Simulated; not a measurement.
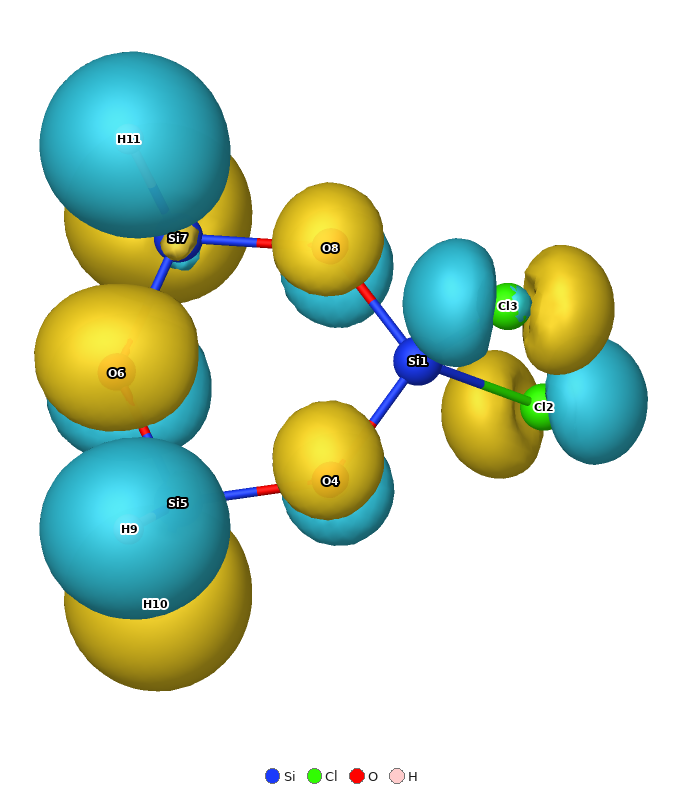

Figure. Cl2H4O3Si3 ((Cl)2Si(OSiH2)2O). The HOMO at ±0.08 Å⁻³ᐟ² (yellow and cyan are the two phases), seen at a tilt.

Geometry: PBE-D4/def2-SVP.

Level of theory: RKS PBE0-D4/def2-TZVP.

Input file:

```
crystal:
  periodic: [false, false, false]
  atoms:
    - {symbol: Si, position_ang: [-1.192231, 1.032647, -0.608858]}
    - {symbol: Cl, position_ang: [-1.068643, 3.078573, -0.688551]}
    - {symbol: Cl, position_ang: [-2.994070, 0.434800, -1.385860]}
    - {symbol: O, position_ang: [-1.073259, 0.530581, 0.965975]}
    - {symbol: Si, position_ang: [0.034942, -0.483721, 1.735943]}
    - {symbol: O, position_ang: [1.145650, -0.987235, 0.584729]}
    - {symbol: Si, position_ang: [1.298923, -0.669891, -1.054871]}
    - {symbol: O, position_ang: [0.041392, 0.367523, -1.493229]}
    - {symbol: H, position_ang: [-0.695569, -1.668207, 2.283198]}
    - {symbol: H, position_ang: [0.735101, 0.291588, 2.805823]}
    - {symbol: H, position_ang: [1.165777, -1.942387, -1.828943]}
    - {symbol: H, position_ang: [2.601997, 0.015739, -1.315367]}
basis:
  gaussian: {orbitals: def2-TZVP, initial_orbitals: start.molden}
hamiltonian: {xc: pbe0, dispersion: d4}
scf: {omitted_lower_state_checks: [starts]}
output: {orbitals: {seedname: orbitals}}
```

Run with:

```sh
dft run in.yaml --threads 2 --pin off --events-out ev --progress --plain --max-ram 32768MiB --backend cuda --devices 0, --max-vram 18GiB
```

Question: Describe this orbital and give its energy.

Answer: Its weight (Hirshfeld) is mainly on O6 (about 20 %), Si5 (about 10 %), Si7 (about 10 %), H9 (about 10 %), H12 (about 10 %), H11 (about 10 %) and H10 (about 10 %). Its energy is −8.91 eV.

Time and hardware: the PBE0-D4/def2-TZVP single point behind this (12 atoms in its input) took 8.5 s of wall time on one NVIDIA H100 GPU, with 2 threads of AMD EPYC 7R13. The host and GPU were shared, and the program was a development build.
